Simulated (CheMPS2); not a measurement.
**H3O+ (oxonium): DMRG/6-31G**

Aim: the vertical singlet–triplet gap of H3O+ (oxonium) at DMRG/6-31G, from 2 runs. 

The results are computed with CheMPS2 1.8.12.

5 further runs of the same task are left out: 3 that didn't finish, 2 set aside as unsound or not needed.

### 1 Starting point

H3O+ has 4 atoms, charge +1, and is taken as a singlet. As SMILES, `[OH3+]`. The shape is that of a GFN2-xTB optimisation.

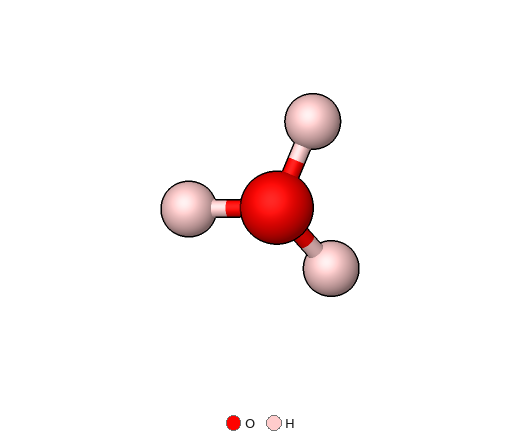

Viewed from a chosen angle; oxygen red, hydrogen pink.

### 2 The energy at DMRG/6-31G

integrals.py reads:

```python
from pyscf import ao2mo, cc, dft, gto, mcscf, mp, scf
from pyscf.tools import fcidump

mol = gto.M(atom=[
    ("O", (0.196050, -0.061020, -0.056900)),
    ("H", (0.214230, 0.919440, 0.016470)),
    ("H", (-0.413410, -0.366620, -0.765680)),
    ("H", (0.003130, -0.491800, 0.806120)),
], basis="6-31g", charge=1, spin=0, verbose=4)
print("basis functions          = %d" % (mol.nao))
mf = scf.RHF(mol)
mf.conv_tol = 1e-10
mf.max_cycle = 200
mf.kernel()
if not mf.converged:
    mf = mf.newton().run(mf.mo_coeff, mf.mo_occ)
print("E(HF)                    = %.10f" % (mf.e_tot))
ref = mf
pt = mp.MP2(ref, frozen=1).run()
mycc = cc.CCSD(ref, frozen=1)
mycc.max_cycle = 150
mycc.kernel()
print("MP2 total energy         = %.10f" % (pt.e_tot))
if mycc.converged:
    print(f"CCSD total energy        = {mycc.e_tot:.10f}")
    print("E(CCSD(T))               = %.10f" % (mycc.e_tot + mycc.ccsd_t()))
    print(f"T1 diagnostic            = {mycc.get_t1_diagnostic():.4f}")
ks = dft.RKS(mol, xc="lda,vwn5").set(conv_tol=1e-9, verbose=3).run()
if ks.converged:
    print("E(SVWN5)                 = %.8f" % (ks.e_tot))
ks = dft.RKS(mol, xc="m06l").set(conv_tol=1e-9, verbose=3).run()
if ks.converged:
    print(f"E(M06-L)                 = {ks.e_tot:.8f}")
ks = dft.RKS(mol, xc="wb97x").set(conv_tol=1e-9, verbose=3).run()
if ks.converged:
    print("E(wB97X)                 = %.8f" % (ks.e_tot))
ks = dft.RKS(mol, xc="revpbe").set(conv_tol=1e-9, verbose=3).run()
if ks.converged:
    print(f"E(revPBE)                = {ks.e_tot:.8f}")
occ_no, mo = mcscf.addons.make_natural_orbitals(mp.MP2(mf, frozen=1).run())
mf.mo_coeff = mo
cas = mcscf.CASCI(mf, 14, 8)
h1, ecore = cas.get_h1eff()
fcidump.from_integrals("FCIDUMP", h1, cas.get_h2eff(), 14, 8, nuc=ecore, ms=0)
ci = mcscf.CASCI(mf, 14, (4, 4))
ci.fix_spin_(ss=0)
ci.fcisolver.conv_tol = 1e-10
ci.fcisolver.max_cycle = 200
ci.kernel()
print(f"exact diagonalisation    = {ci.e_tot:.10f}")
```

dmrg.input reads:

```
FCIDUMP = FCIDUMP
GROUP = 0
MULTIPLICITY = 1
NELECTRONS = 8
IRREP = 0
EXCITATION = 0
SWEEP_STATES = 12, 25, 50, 100, 100
SWEEP_ENERGY_CONV = 1e-04, 1e-04, 1e-04, 1e-04, 1e-06
SWEEP_MAX_SWEEPS = 2, 3, 3, 4, 6
SWEEP_NOISE_PREFAC = 0.5, 0.05, 0.05, 0.005, 0.0
SWEEP_DVDSON_RTOL = 3e-04, 3e-04, 3e-04, 3e-04, 3e-05
NOCC = 0
NACT = 14
NVIR = 0
MOLCAS_FIEDLER = FALSE
PRINT_CORR = TRUE
TMP_FOLDER = .
```

On the command line:

```
$ python integrals.py && chemps2 --file=dmrg.input
```

What it wrote:

```text
$ python integrals.py

[INPUT] verbose = 4
[INPUT] num. atoms = 4
[INPUT] num. electrons = 10
[INPUT] charge = 1
[INPUT] spin (= nelec alpha-beta = 2S) = 0
[INPUT] symmetry False subgroup None
[INPUT] Mole.unit = angstrom
[INPUT] Symbol           X                Y                Z      unit          X                Y                Z       unit  Magmom
[INPUT]  1 O      0.196050000000  -0.061020000000  -0.056900000000 AA    0.370480806721  -0.115311088121  -0.107525416488 Bohr   0.0
[INPUT]  2 H      0.214230000000   0.919440000000   0.016470000000 AA    0.404836027666   1.737489787970   0.031123789272 Bohr   0.0
[INPUT]  3 H     -0.413410000000  -0.366620000000  -0.765680000000 AA   -0.781231677156  -0.692811391788  -1.446925499057 Bohr   0.0
[INPUT]  4 H      0.003130000000  -0.491800000000   0.806120000000 AA    0.005914842770  -0.929367308061   1.523346023534 Bohr   0.0

nuclear repulsion = 13.8867713341992
number of shells = 11
number of NR pGTOs = 34
number of NR cGTOs = 15
basis = 6-31g
ecp = {}
CPU time:         0.59
basis functions          = 15

[... 74 lines left out ...]
MP2 total energy         = -76.3967653494
[... 46 lines left out ...]
converged SCF energy = -76.6476612655427
[... 126 lines left out ...]
***     Minimum energy           = -76.3358203487452
[... 15 lines left out ...]
***     Maximum discarded weight = 0.000937686114398115
[... 21 lines left out ...]
***     Maximum discarded weight = 6.06207404748385e-05
[... 21 lines left out ...]
***     Minimum energy           = -76.3976664068781
[... 21 lines left out ...]
***     Minimum energy           = -76.3988822225464
[... 15 lines left out ...]
***     Maximum discarded weight = 5.71242835485406e-05
[... 20 lines left out ...]
***     Minimum energy           = -76.4047393742084
[... 21 lines left out ...]
***     Minimum energy           = -76.4060322556898
[... 15 lines left out ...]
***     Maximum discarded weight = 1.47817871129324e-05
[... 21 lines left out ...]
***     Maximum discarded weight = 1.51340744509092e-05
[... 22 lines left out ...]
***     Maximum discarded weight during the last sweep     = 1.51769600145743e-05
[... 83 lines left out ...]
   -0.000052    0.002402    0.003102    0.003098    0.001169    0.001170    0.001013    0.007156
    0.002402   -0.000091    0.003747    0.003743    0.001818    0.001820    0.010406    0.001069
    0.003102    0.003747   -0.000115    0.004689    0.001827    0.011128    0.001804    0.001449
[... 10 lines of this table left out ...]
    0.000035    0.000071    0.000017    0.000016    0.000011    0.000012    0.000017    0.000028

   Columns 9 to 14

    0.000095    0.000098    0.000222    0.000071    0.000072    0.000035
    0.000295    0.000298    0.000187    0.000013    0.000013    0.000071
    0.000583    0.000814    0.000282    0.000024    0.000181    0.000017
[... 10 lines of this table left out ...]
    0.000003    0.000003    0.000005    0.000021    0.000021   -0.000000

--------------------------------------------------------
Two-orbital mutual information = 0.5 * ( s1(i) + s1(j) - s2(i,j) ) * ( 1 - delta(i,j) )
Hamiltonian index order is used!

   Columns 1 to 8

    0           0.004958    0.006561    0.006655    0.006463    0.006450    0.004375    0.028364
    0.004958    0           0.008326    0.008447    0.007643    0.007643    0.050880    0.006156
    0.006561    0.008326    0           0.010276    0.007702    0.061719    0.008144    0.007967
[... 10 lines of this table left out ...]
    0.000138    0.000477    0.000111    0.000109    0.000046    0.000044    0.000081    0.000122

   Columns 9 to 14

    0.000277    0.000283    0.000602    0.000157    0.000160    0.000138
    0.000669    0.000674    0.001097    0.000034    0.000035    0.000477
    0.001854    0.005249    0.001268    0.000081    0.001223    0.000111
[... 10 lines of this table left out ...]
    0.000031    0.000031    0.000061    0.000080    0.000080    0

--------------------------------------------------------
```

Wall time 58 s (1 thread of Arm Neoverse V1, shared host); peak memory 0.34 GiB.

### 3 The triplet: a single-point energy at DMRG/6-31G

integrals.py reads:

```python
from pyscf import ao2mo, cc, dft, gto, mcscf, mp, scf
from pyscf.tools import fcidump

mol = gto.M(atom="""
O      0.37048081    -0.11531109    -0.10752542
H      0.40483603     1.73748979     0.03112379
H     -0.78123168    -0.69281139    -1.44692550
H      0.00591484    -0.92936731     1.52334602
""", basis="6-31g", unit="bohr", charge=1, spin=2, verbose=4, max_memory=2000)
print("basis functions: %d" % (mol.nao))
mf = scf.ROHF(mol)
mf.conv_tol = 1e-10
mf.max_cycle = 200
mf.kernel()
if not mf.converged:
    mf = mf.newton().run(mf.mo_coeff, mf.mo_occ)
print(f"E(SCF): {mf.e_tot:.10f}")
# MP2, CCSD and CCSD(T) with the same frozen core
ref = scf.UHF(mol).run(mf.make_rdm1(), conv_tol=1e-10)
pt = mp.MP2(ref, frozen=1).run()
mycc = cc.CCSD(ref, frozen=1)
mycc.max_cycle = 150
mycc.kernel()
print("E(MP2): %.10f" % (pt.e_tot))
if mycc.converged:
    print("CCSD total energy: %.10f" % (mycc.e_tot))
    print(f"E(CCSD(T)): {mycc.e_tot + mycc.ccsd_t():.10f}")
# a few density functionals on the same geometry and basis
ks = dft.UKS(mol, xc="lda,vwn5").set(conv_tol=1e-9, verbose=3).run(mf.make_rdm1())
if ks.converged:
    print("E(SVWN5): %.8f" % (ks.e_tot))
ks = dft.UKS(mol, xc="m06l").set(conv_tol=1e-9, verbose=3).run(mf.make_rdm1())
if ks.converged:
    print("E(M06-L): %.8f" % (ks.e_tot))
ks = dft.UKS(mol, xc="wb97x").set(conv_tol=1e-9, verbose=3).run(mf.make_rdm1())
if ks.converged:
    print(f"E(wB97X): {ks.e_tot:.8f}")
ks = dft.UKS(mol, xc="revpbe").set(conv_tol=1e-9, verbose=3).run(mf.make_rdm1())
if ks.converged:
    print("E(revPBE): %.8f" % (ks.e_tot))
# natural orbitals of MP2 give a compact matrix product state
occ_no, mo = mcscf.addons.make_natural_orbitals(mp.MP2(mf.to_uhf(), frozen=1).run())
mf.mo_coeff = mo
# write the integrals of the correlated orbitals
cas = mcscf.CASCI(mf, 14, 8)
h1, ecore = cas.get_h1eff()
fcidump.from_integrals("FCIDUMP", h1, cas.get_h2eff(), 14, 8, nuc=ecore, ms=2)
# FCI check
ci = mcscf.CASCI(mf, 14, (5, 3))
ci.fix_spin_(ss=2)
ci.fcisolver.conv_tol = 1e-10
ci.fcisolver.max_cycle = 200
ci.kernel()
print("E(FCI): %.10f" % (ci.e_tot))
```

dmrg.input reads:

```
FCIDUMP = FCIDUMP
GROUP = 0
MULTIPLICITY = 3
NELECTRONS = 8
IRREP = 0
EXCITATION = 0
SWEEP_STATES = 50, 100, 100
SWEEP_ENERGY_CONV = 1e-04, 1e-04, 1e-06
SWEEP_MAX_SWEEPS = 2, 4, 6
SWEEP_NOISE_PREFAC = 0.05, 0.005, 0.0
SWEEP_DVDSON_RTOL = 3e-04, 3e-04, 3e-05
NOCC = 0
NACT = 14
NVIR = 0
MOLCAS_FIEDLER = FALSE
PRINT_CORR = TRUE
TMP_FOLDER = .
```

On the command line:

```
$ python integrals.py && chemps2 --file=dmrg.input
```

What it wrote:

```text
$ python integrals.py

[INPUT] verbose = 4
[INPUT] num. atoms = 4
[INPUT] num. electrons = 10
[INPUT] charge = 1
[INPUT] spin (= nelec alpha-beta = 2S) = 2
[INPUT] symmetry False subgroup None
[INPUT] Mole.unit = bohr
[INPUT] Symbol           X                Y                Z      unit          X                Y                Z       unit  Magmom
[INPUT]  1 O      0.196050001735  -0.061020000994  -0.056900001859 AA    0.370480810000  -0.115311090000  -0.107525420000 Bohr   0.0
[INPUT]  2 H      0.214230001235   0.919440001074   0.016470000385 AA    0.404836030000   1.737489790000   0.031123790000 Bohr   0.0
[INPUT]  3 H     -0.413410001505  -0.366619999054  -0.765680000499 AA   -0.781231680000  -0.692811390000  -1.446925500000 Bohr   0.0
[INPUT]  4 H      0.003129998534  -0.491800001026   0.806119998130 AA    0.005914840000  -0.929367310000   1.523346020000 Bohr   0.0

nuclear repulsion = 13.8867713195581
number of shells = 11
number of NR pGTOs = 34
number of NR cGTOs = 15
basis = 6-31g
ecp = {}
CPU time:         0.57
basis functions: 15

[... 97 lines left out ...]
converged SCF energy = -75.8827720407549  <S^2> = 2.0015879  2S+1 = 3.0010584
[... 57 lines left out ...]
WARN: HOMO -0.373944993194006 >= LUMO -0.80681896520306
[... 23 lines left out ...]
WARN: HOMO -0.372077775152479 >= LUMO -0.7298536315481
[... 23 lines left out ...]
WARN: HOMO -0.471689584728747 >= LUMO -0.608479282233536
[... 13 lines left out ...]
converged SCF energy = -76.2339914320568  <S^2> = 2.0007511  2S+1 = 3.0005007
[... 23 lines left out ...]
WARN: HOMO -0.37359301346206 >= LUMO -0.77086387833643
[... 129 lines left out ...]
***     Maximum discarded weight = 1.43679482425721e-05
[... 29 lines left out ...]
***     Maximum discarded weight = 1.95070969086236e-06
[... 28 lines left out ...]
***     Minimum energy           = -75.9988834880777
[... 28 lines left out ...]
***     Minimum energy           = -75.9988990334911
[... 23 lines left out ...]
***     Maximum discarded weight = 7.49027192320876e-05
[... 29 lines left out ...]
***     Maximum discarded weight during the last sweep     = 7.49754990040521e-05
[... 83 lines left out ...]
   -0.000047    0.002672    0.002678   -0.001882   -0.000833    0.001047    0.001044    0.002516
    0.002672   -0.000151    0.004095   -0.002820   -0.002119    0.002431    0.010429    0.001285
    0.002678    0.004095   -0.000151   -0.002822   -0.002121    0.010069    0.002212    0.001288
[... 10 lines of this table left out ...]
    0.000089    0.000403    0.000090   -0.000289   -0.000251    0.000100    0.000149    0.000049

   Columns 9 to 14

    0.000901    0.000179    0.000179    0.000252    0.000088    0.000089
    0.000736    0.000958    0.001454    0.000480    0.000092    0.000403
    0.000740    0.001400    0.000996    0.000480    0.000393    0.000090
[... 10 lines of this table left out ...]
    0.000012    0.000035    0.000040    0.000020    0.000035   -0.000001

--------------------------------------------------------
Two-orbital mutual information = 0.5 * ( s1(i) + s1(j) - s2(i,j) ) * ( 1 - delta(i,j) )
Hamiltonian index order is used!

   Columns 1 to 8

    0           0.005149    0.005246    0.005722    0.002763    0.004876    0.004847    0.009079
    0.005149    0           0.007896    0.008358    0.004784    0.009580    0.058939    0.004048
    0.005246    0.007896    0           0.008591    0.004796    0.057208    0.008932    0.004052
[... 10 lines of this table left out ...]
    0.000153    0.001778    0.000227    0.000904    0.000487    0.000117    0.000359    0.000090

   Columns 9 to 14

    0.003534    0.000519    0.000521    0.000911    0.000151    0.000153
    0.002553    0.002170    0.005496    0.001366    0.000227    0.001778
    0.002559    0.005257    0.002227    0.001357    0.001743    0.000227
[... 10 lines of this table left out ...]
    0.000013    0.000079    0.000171    0.000059    0.000065    0

--------------------------------------------------------
```

Run time: 71 s. Hardware: 1 thread of Arm Neoverse V1, shared host; peak memory 0.28 GiB.

### 4 Summary of results

At DMRG/6-31G, 1 core orbital frozen:

| quantity | value |
| --- | --- |
| run 1, DMRG/6-31G: total energy | -76.40614 Eh |
| run 1, DMRG/6-31G: T1 diagnostic of the CCSD step | 0.007 |
| triplet: total energy | -75.99891 Eh |
| vertical energy of the triplet above the singlet | 11.081 eV |

In words: At this shape the triplet lies 11.08 eV (256 kcal/mol) above the singlet.
